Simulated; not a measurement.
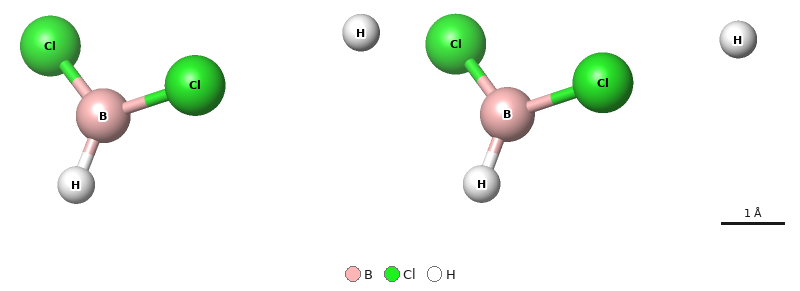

Two geometries of BH2Cl2 (multiplicity 2), drawn at one scale. One is the start of a relaxation, the other its converged end. Style: ball-and-stick. Shown at a tilt.

All numbers below come from UKS B3LYP-D4/def2-SVP. Set-up: collinear spin; force threshold 0.03 eV/Å; at most 50 steps.

Which of the two is the end point?

Answer. The left one is the relaxed one. The run was meant to prepare an end point of a later path (reaction) calculation, from a guessed geometry; whether the relaxed structure still is that end point isn't judged here. After 5 geometry steps the energy has fallen by 0.081 eV. Largest force component: 1.4 eV/Å at the start, 0.0058 eV/Å at the end. An H atom moves most after the best rigid fit: 0.43 Å. By element the largest moves are H 0.43 Å, Cl 0.15 Å, B 0.08 Å. Some distances before and after: B–Cl 1.818 → 1.748 Å, B–Cl 1.737 → 1.747 Å.

Limits of the set-up: the start holds two separate molecules, 2.6 Å apart at their closest, whose relative position is a soft coordinate.

Timing: the B3LYP-D4/def2-SVP relaxation behind this (5 atoms in its input) needed 9.5 s (wall time) on 2 threads of Arm Neoverse V1, with a peak memory of 0.14 GiB. The host was shared with other jobs. The program was a development build.
